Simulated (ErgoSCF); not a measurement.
**C2H2S (SMILES C1=CS1): levels of theory compared**

We compute a comparison of 6 runs (HF/STO-3G, HF/cc-pVDZ, HF/def2-SVP, CAM-B3LYP/3-21G, PBE/cc-pVDZ, PBE0/def2-SVP) of C2H2S. 

The calculation is run with ErgoSCF 3.8.

1 further run of the same task is left out (set aside as unsound or not needed).

## (1) The system as given

The species is C2H2S (5 atoms), meant as a singlet with charge 0. SMILES: `C1=CS1`. The shape is that of a GFN2-xTB optimisation.

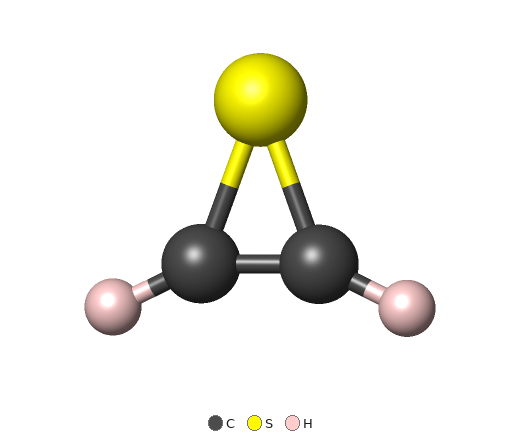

The structure, seen from a chosen angle (carbon dark grey, sulfur yellow, hydrogen pink).

## (2) A single-point energy at HF/STO-3G (run 1)

Input file geom.xyz:

```xyz
5
C2H2S
C     -0.518150    -0.375700    -0.160730
C      0.311400     0.582780     0.023120
S      1.004170    -0.999160     0.666510
H     -1.432040    -0.799250    -0.493280
H      0.634610     1.591340    -0.035620
```

Input file run.inp:

```
# HF on C2H2S
set_nthreads(1)
molecule "geom.xyz"
scf.max_number_of_iterations = 120
scf.use_diagonalization = 1
scf.output_mulliken_pop = 1
tmpdir = "."
basis = "STO-3G"
run "HF"
```

The basis set STO-3G is read from a file made from the Basis Set Exchange's data (not shown).

The run is started by

```console
$ ergo < run.inp
```

The program printed:

```text
[...]
INSC SCF_general constructor, number of basis functions: 21
[...]
INSC Energy   1 =       -401.28935729291
[...]
INDE E_LUMO =          0.31607589966
[...]
INSC Energy  17 =       -468.99312873747  ( diff     -0.000000000009209 )
[...]
RESC CONVERGED after  17 iterations.
RESC FINAL ENERGY:       -468.99312873747
[...]
INSC SCF: dipole_moment_x [atomic units] =      -0.29869563
INSC SCF: dipole_moment_y [atomic units] =       0.29613713
INSC SCF: dipole_moment_z [atomic units] =      -0.19798691
[...]
```

Wall time 1.3 s (1 thread of Arm Neoverse V2, shared host); peak memory 0.26 GiB.

## (3) The energy at HF/cc-pVDZ (run 2)

Input file input.ego:

```
set_nthreads(1)
scf.output_mulliken_pop = 1
scf.max_number_of_iterations = 120
scf.use_diagonalization = 1
tmpdir = "."
spin_polarization = 0
basis = "cc-pVDZ"
molecule_inline Angstrom
C  -0.518150 -0.375700 -0.160730
C  0.311400 0.582780 0.023120
S  1.004170 -0.999160 0.666510
H  -1.432040 -0.799250 -0.493280
H  0.634610 1.591340 -0.035620
EOF
run "HF"
```

The basis set cc-pVDZ is read from a file made from the Basis Set Exchange's data (not shown).

The run is started by

```console
$ ergo input.ego
```

The program printed:

```text
[...]
INSC SCF_general constructor, number of basis functions: 56
[...]
INSC Energy   1 =       -196.99827766188
[...]
INDE E_LUMO =          0.13694617248
[...]
INSC Energy  16 =       -474.32313147857  ( diff     -0.000000000003183 )
[...]
RESC CONVERGED after  16 iterations.
RESC FINAL ENERGY:       -474.32313147857
[...]
INSC SCF: dipole_moment_x [atomic units] =      -0.61629054
INSC SCF: dipole_moment_y [atomic units] =       0.61111356
INSC SCF: dipole_moment_z [atomic units] =      -0.40855355
[...]
```

It took 21 s on 1 thread of Arm Neoverse V2, shared host; peak memory 0.26 GiB.

Runs 3 to 4 aren't shown in full; the table further down has their settings and results.

## (4) A single-point energy at PBE/cc-pVDZ (run 5)

Input file ergo.in:

```
set_nthreads(1)
molecule_inline Angstrom
C     -0.518150    -0.375700    -0.160730
C      0.311400     0.582780     0.023120
S      1.004170    -0.999160     0.666510
H     -1.432040    -0.799250    -0.493280
H      0.634610     1.591340    -0.035620
EOF
basis = "cc-pVDZ"
XC.angint = 41
tmpdir = "."
scf.max_number_of_iterations = 120
XC.radint = 1e-11
XC.sparse_mode = 0
scf.use_diagonalization = 1
scf.output_mulliken_pop = 1
run "PBE"
```

The basis set cc-pVDZ is read from a file made from the Basis Set Exchange's data (not shown).

The run is started by

```console
$ ergo ergo.in
```

The program printed:

```text
[...]
INDF Weighted mixed functional:
[...]
INSC Energy   1 =       -203.95882278444
[...]
INDE E_LUMO =         -0.05409999163
[...]
INSC Energy  32 =       -475.23163369539  ( diff      0.000000000000227 )
[...]
RESC CONVERGED after  32 iterations.
RESC FINAL ENERGY:       -475.23163369539
[...]
INSC SCF: dipole_moment_x [atomic units] =      -0.54666359
INSC SCF: dipole_moment_y [atomic units] =       0.54201445
INSC SCF: dipole_moment_z [atomic units] =      -0.36238765
[...]
```

It took 27 s on 1 thread of Arm Neoverse V2, shared host; peak memory 0.26 GiB.

## (5) The energy at PBE0/def2-SVP (run 6)

Input file input.ego:

```
set_nthreads("env")
molecule_inline Angstrom
C       -0.518150      -0.375700      -0.160730
C        0.311400       0.582780       0.023120
S        1.004170      -0.999160       0.666510
H       -1.432040      -0.799250      -0.493280
H        0.634610       1.591340      -0.035620
EOF
basis = "def2-SVP"
XC.sparse_mode = 0
scf.max_number_of_iterations = 120
XC.radint = 1e-11
scf.use_diagonalization = 1
tmpdir = "."
XC.angint = 41
scf.output_mulliken_pop = 1
run "PBE0"
```

The basis set def2-SVP is read from a file made from the Basis Set Exchange's data (not shown).

The run is started by

```console
$ ergo input.ego
```

The program printed:

```text
[...]
INDF Weighted mixed functional:
[...]
INSC Energy   1 =       -209.33572350305
[...]
INDE E_LUMO =         -0.01762768075
[...]
INSC Energy  32 =       -475.07801077893  ( diff     -0.000000000000227 )
[...]
RESC CONVERGED after  32 iterations.
RESC FINAL ENERGY:       -475.07801077893
[...]
INSC SCF: dipole_moment_x [atomic units] =      -0.54928184
INSC SCF: dipole_moment_y [atomic units] =       0.54443733
INSC SCF: dipole_moment_z [atomic units] =      -0.36408048
[...]
```

Wall time 20 s (1 thread of Arm Neoverse V2, shared host); peak memory 0.26 GiB.

## (6) All runs side by side

```csv
run,level,integration grid,radint,energy (Eh),dipole moment (D),wall time
1,HF/STO-3G,–,–,-468.993129,1.18,1.3 s
2,HF/cc-pVDZ,–,–,-474.323131,2.44,21 s
3,HF/def2-SVP,–,–,-474.128544,2.35,13 s
4,CAM-B3LYP/3-21G,Turbo,1e-11,-473.034618,2.30,2.7 s
5,PBE/cc-pVDZ,Turbo,1e-11,-475.231634,2.16,27 s
6,PBE0/def2-SVP,Turbo,1e-11,-475.078011,2.17,20 s
```

## (7) Summary of results

```
            quantity          value
 run 6: total energy  -475.07801 Eh
run 6: dipole moment         2.17 D
```

The dipole moment (its size) runs from 1.18 D (HF/STO-3G) to 2.44 D (HF/cc-pVDZ). Totals of different functionals can't be ranked against each other. In run 1 the basis is minimal, so the values are rough. All runs together took 85 s, the longest 27 s.
